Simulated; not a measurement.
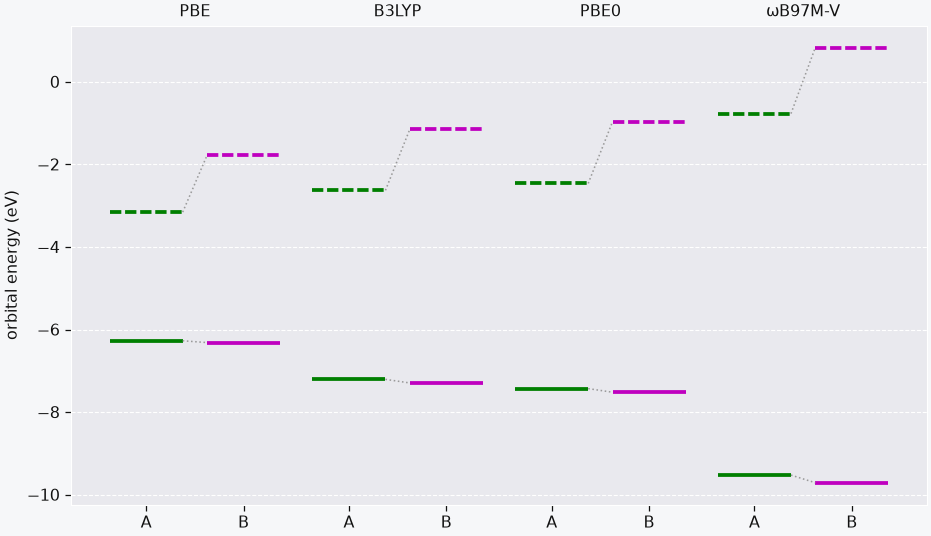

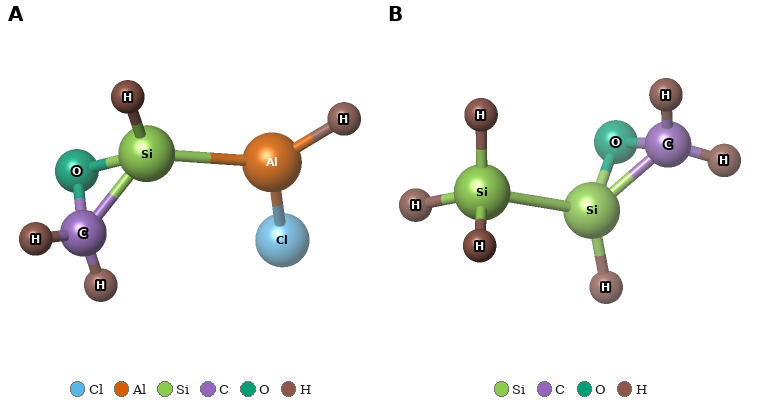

One change: A, CH₄AlClOSi (SMILES [Cl][AlH][Si@@H]1CO1), becomes B, CH₆OSi₂ (SMILES [SiH3][Si@@H]1CO1). AlHCl (bound through Al) on Si is replaced by SiH₃. HOMO (solid) and LUMO (dashed) computed in def2-TZVPP at PBE0-D4/def2-TZVP geometries, both minima by their frequencies, gas phase. Empty levels above zero depend strongly on the basis.

**What does the change do to HOMO and LUMO?**

PBE: the HOMO falls by 0.04 eV, the LUMO rises by 1.37 eV, and the separation goes from 3.12 to 4.53 eV. B3LYP: the HOMO falls by 0.09 eV, the LUMO rises by 1.48 eV, and the separation goes from 4.58 to 6.14 eV. PBE0: the HOMO falls by 0.09 eV, the LUMO rises by 1.49 eV, and the separation goes from 4.97 to 6.55 eV. ωB97M-V: the HOMO falls by 0.19 eV, the LUMO rises by 1.60 eV, and the separation goes from 8.76 to 10.54 eV.

**Do the functionals agree on the effect?**

They agree on the direction for both levels; the HOMO shift lies between −0.19 and −0.04 eV and the LUMO shift between 1.37 and 1.60 eV, while the separations themselves differ by up to 6.0 eV between functionals.

Caveats: one conformer of each flexible molecule.
